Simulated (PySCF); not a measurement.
## EPR calculation of GeSi₂NH₇

The run: EPR calculation of GeSi₂NH₇, multiplicity 3, SMILES [SiH3][NH][Ge][SiH3]. Method and program: UKS B3LYP, IGLO-III on N Si, def2-TZVP-core on Ge, pcH-1 on H, non-relativistic, mean-field spin-orbit, GIAO (PySCF 2.14.0).

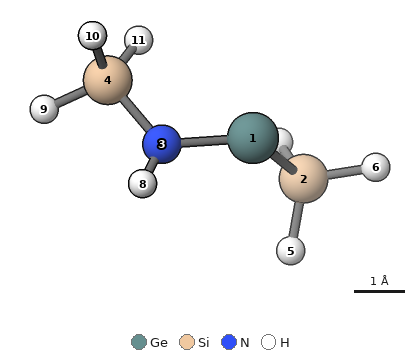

The structure as given in the input (ball-and-stick view, seen at a tilt; atoms are numbered from 1 in the order of the input). Sticks mark near contacts.

## Input file
```
{"job": {"kind": "epr"}, "charge": 0, "multiplicity": 3}
Ge    -1.037935     1.063921    -0.031814
Si    -1.869867    -0.574064    -1.586046
N      0.791139     0.923605     0.226478
Si     1.572462     0.113153     1.564816
H     -1.291427    -0.379173    -2.952782
H     -3.349372    -0.382956    -1.635029
H     -1.548667    -1.958499    -1.118268
H      1.355417     1.586738    -0.301803
H      2.957729    -0.269885     1.152859
H      1.680286     0.952197     2.800912
H      0.772951    -1.103534     1.890974
```

The first line tells a small driver script what to run in PySCF; the rest is the geometry in Å.

Run as:
```bash
OMP_NUM_THREADS=1 python <driver script> task.json out
```

## Output
```
UKS, coarse grid
  cycle   1  E = -2714.96077163  |g| = 1.34e+00
  cycle   2  E = -2714.68270329  |g| = 1.13e+00
  cycle   3  E = -2714.87103355  |g| = 6.86e-01
  cycle   4  E = -2715.05532783  |g| = 1.65e-01
  cycle   5  E = -2715.06131136  |g| = 5.58e-02
  cycle   6  E = -2715.06250348  |g| = 5.77e-03
  cycle   7  E = -2715.06252181  |g| = 1.84e-03
  cycle   8  E = -2715.06252460  |g| = 1.24e-03
  cycle   9  E = -2715.06252611  |g| = 4.44e-04
UKS, final grid
  cycle   1  E = -2715.06250902  |g| = 7.22e-04
  cycle   2  E = -2715.06250811  |g| = 1.60e-03
  cycle   3  E = -2715.06250928  |g| = 5.99e-05
  cycle   4  E = -2715.06250929  |g| = 3.61e-05
  cycle   5  E = -2715.06250929  |g| = 1.13e-05
E = -2715.06250929 Eh   <S^2> = 2.0038 (exact 2.0000)
g shifts (ppm)      1          2          3
  rmc          -154       -154       -154
  gc             24         12        -18
  oz_so       -6427       2859       3622
  total       -6558       2717       3449
hyperfine (MHz)  atom isotope    a_iso     a_fc   dipolar eigenvalues
    0  73Ge    -109.29    -112.98    -29.12     -0.83     29.95
    1  29Si    -107.93    -108.28    -32.48     15.78     16.70
    2   14N       5.32       5.16     -5.44     -4.36      9.80
    3  29Si     -15.78     -15.81     -1.58      0.68      0.90
    4    1H      38.17      38.17     -3.04     -0.37      3.41
    5    1H      -3.06      -3.05     -2.61     -1.43      4.03
    6    1H      37.24      37.24     -3.04     -0.37      3.41
    7    1H      15.13      15.05     -6.37     -2.70      9.07
    8    1H       9.58       9.60     -1.07     -0.87      1.94
    9    1H       4.49       4.49     -1.25     -0.99      2.24
   10    1H       1.76       1.75     -1.93     -0.98      2.91
zero-field splitting (cm-1)  D = -63.3188  E = -0.4589  (spin-spin 0.0995, spin-orbit -63.4128)
```

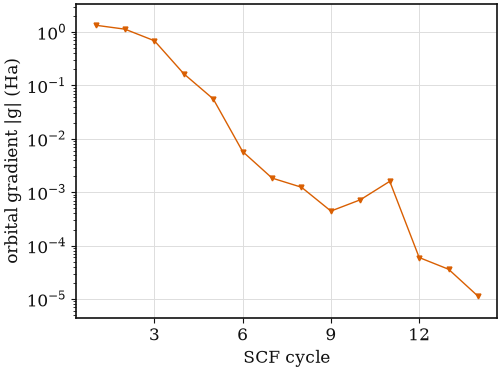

Convergence of the self-consistent field: orbital gradient |g| against the SCF cycle. All cycles printed in the log are drawn one after another.

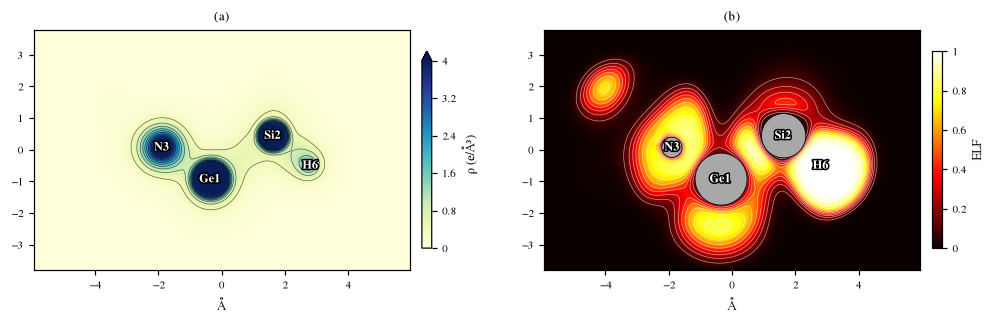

(a) electron density; (b) electron localisation function on the plane of atoms Ge1, Si2 and H6. Grey discs, where drawn, cover atomic cores. The section cuts through Ge, Si, N and H sites. Ge–N (1.85 Å): ρ at the midpoint is about 0.9 e/Å³; the ELF peaks at about 0.90 in the valence shell of N, 0.6 Å from its nucleus, and is about 0.45 at the midpoint.

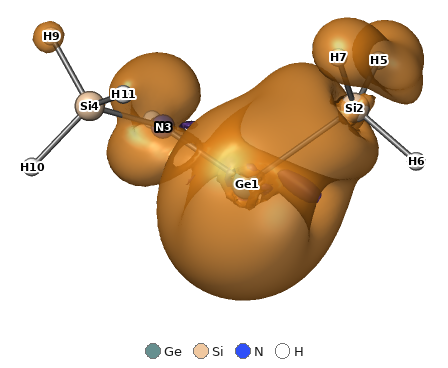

Isosurfaces of the spin density at +0.01 (orange) and −0.01 e/Å³ (purple), seen from the side. The unpaired spin (2 electrons) lies mostly on Ge1 (about 1.3), Si2 (about 0.3) and N3 (about 0.2), in electrons by Hirshfeld's partition.

## Results in brief

| quantity | value |
| --- | --- |
| outcome | converged |
| total energy | −2715.062509 hartree |
| ⟨S²⟩ | 2.004 |
| isotropic g | 2.0022 |
| hardware | 1 CPU thread, shared host |
| wall time | 3 min |
| peak memory | 1.1 GiB |

Hardware: one thread of Intel Xeon Platinum 8375C. The machine was shared with other jobs.
